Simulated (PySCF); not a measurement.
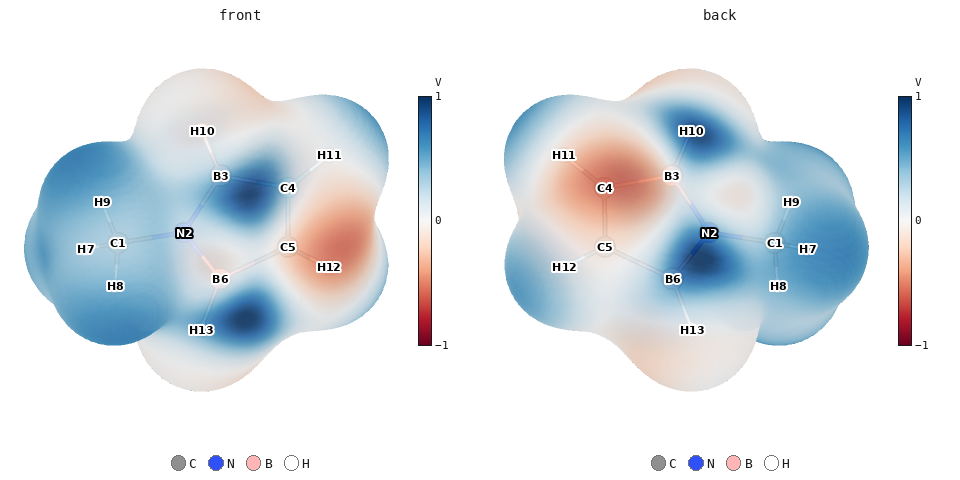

Figure 1: C₃H₇B₂N (SMILES CN1BC=CB1). The electrostatic potential painted on the density surface at 0.002 e/bohr³, seen from the front and from behind; red is negative and blue positive.

Geometry: GFN2-xTB.

Theory: B3LYP/def2-SVPD, SCF density, gas phase (PySCF).

```xyz
13

C    -1.9333    0.2498    0.0287
N    -0.4955    0.0743    0.0053
B     0.4528    1.0732   -0.3409
C     1.8749    0.4012   -0.2249
C     1.7111   -0.8711    0.1615
B     0.1697   -1.1436    0.3307
H    -2.4134   -0.4025   -0.7058
H    -2.3360    0.0018    1.0139
H    -2.1914    1.2825   -0.2039
H     0.1651    2.1653   -0.6428
H     2.8431    0.8477   -0.4117
H     2.5331   -1.5581    0.3168
H    -0.3845   -2.1199    0.6554
```

Which sites attract a positive test charge, and which a negative one?

A positive charge is drawn to the negative regions and a negative charge to the positive ones. The most negative region (about −0.6 V, or −14 kcal/mol for a unit charge) lies over the π face of C4 and C5, the most positive (about +1.0 V, or +23 kcal/mol for a unit charge) over B3 and B6.

What dipole moment does the calculation give?

Its dipole moment is 0.72 D.

Cost: the TDDFT B3LYP/def2-SVPD run behind this (13 atoms in its input) took 37 s (wall time) on one thread of Arm Neoverse N1, with a peak memory of 0.72 GiB. The host was shared with other jobs, which can slow a run.
